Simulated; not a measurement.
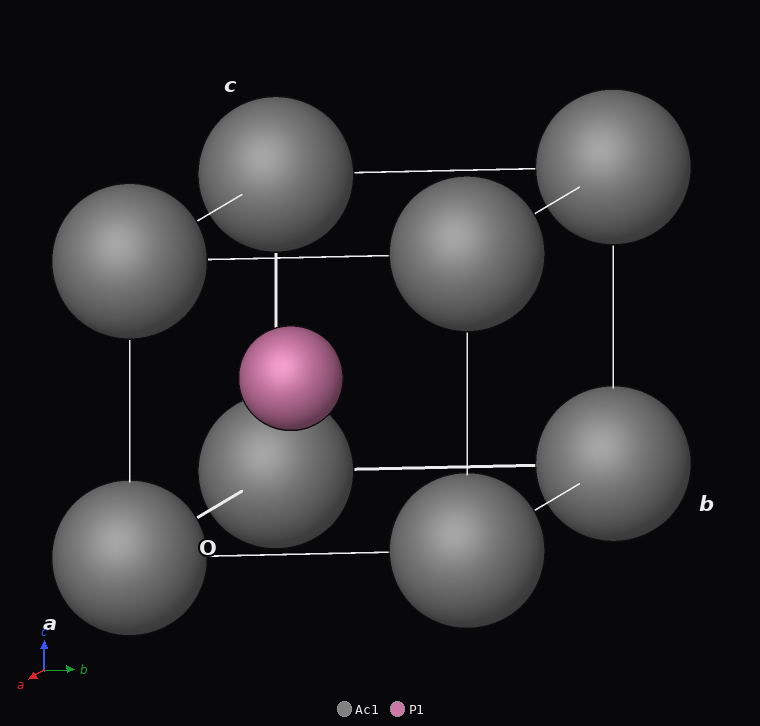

Crystal: AcP, the geometry relaxed at fixed volume with DFT PBE, scalar-relativistic, plane waves, PAW; the starting structure was generated, so it need not be a known form of this composition. One unit cell; atoms that symmetry makes equivalent share a colour (atoms on faces, edges and corners are repeated). All values are computed from the atomic coordinates in the standard setting (tolerance 0.002 Å).

a = 4.282 Å, b = 4.282 Å, c = 3.914 Å, α = 90.00°, β = 90.00°, γ = 120.00°; space group No. 187, P-6m2.

One atom of each site: Ac1 (0, 0, 0); P1 (2/3, 1/3, 1/2).

### Give the multiplicity, Wyckoff letter and site symmetry of each site.

```tsv
site	Wyckoff	symmetry
Ac1	1a	-6m2
P1	1f	-6m2
```

### How many free positional parameters does the structure have?

0: Ac1 0, P1 0.

The PBE fixed-volume relaxation behind this (2 atoms in its input) took 1.8 min of wall time on 2 threads (processor not recorded). The program was a development build.
